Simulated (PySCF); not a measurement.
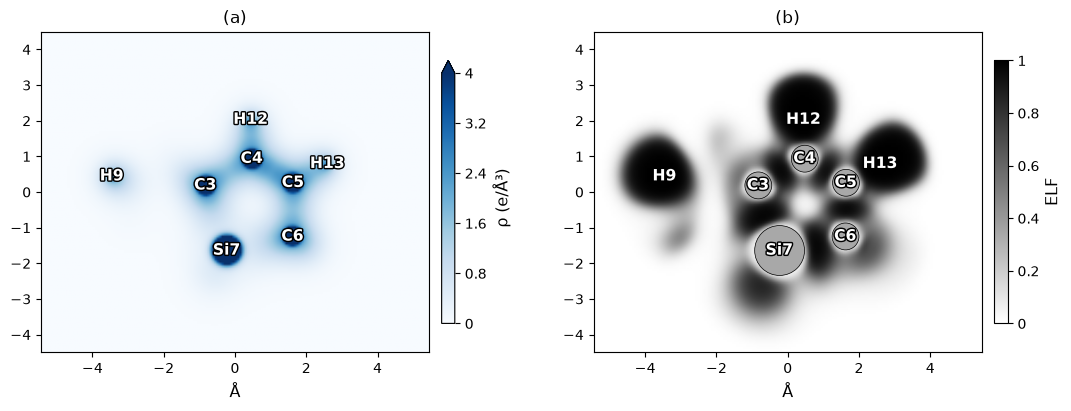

Figure. C₅H₁₀OSi. (a) total electron density; (b) ELF on the plane of atoms C4, C5 and C6. Grey discs cover the atomic cores in the ELF map.

Geometry: PBE0-D3(BJ)/def2-SVP.

Level of theory: PySCF, wB97X-D/def2-SVPD, SCF density, gas phase.

```xyz
17

C     2.5193   -0.0438   -0.8642
O     1.5265   -0.8107   -0.2649
C     0.5662   -0.0385    0.4186
C    -0.3350   -0.9455    1.2087
C    -1.6648   -0.8302    1.0923
C    -2.2474    0.1985    0.1598
Si   -0.7029    0.8962   -0.6989
H     2.1074    0.6593   -1.6183
H     3.0859    0.5567   -0.1234
H     3.2163   -0.7249   -1.3722
H     1.0835    0.6625    1.1121
H     0.1295   -1.6879    1.8664
H    -2.3345   -1.4750    1.6730
H    -2.9811   -0.2489   -0.5313
H    -2.7904    0.9833    0.7151
H    -0.5838    0.4708   -2.1267
H    -0.6132    2.3879   -0.6289
```

What do the fields say about this system?

The plane passes through C, Si and H nuclei. C–C (1.34 Å): ρ at the midpoint is about 2.3 e/Å³; the ELF peaks at about 0.95 between the atoms: a short, multiple covalent bond. C–Si (1.90 Å): the density is about 0.93 e/Å³ at the midpoint; the ELF peaks at about 0.95 between the atoms; a shared electron pair. C–H (1.10 Å): ρ at the midpoint is about 1.9 e/Å³; the ELF climbs to about 1 towards the hydrogen, as it does in any bond to H; a covalent bond by its length. C–C (1.50 Å): ρ is about 1.7 e/Å³ halfway; the ELF peaks at about 0.95 between the atoms; a covalent bond.

Timing: the TDDFT wB97X-D/def2-SVPD run behind this (17 atoms in its input) took 2.9 min of wall time on one thread of Arm Neoverse V2, with a peak memory of 1.2 GiB. The host was shared with other jobs, which can slow a run.
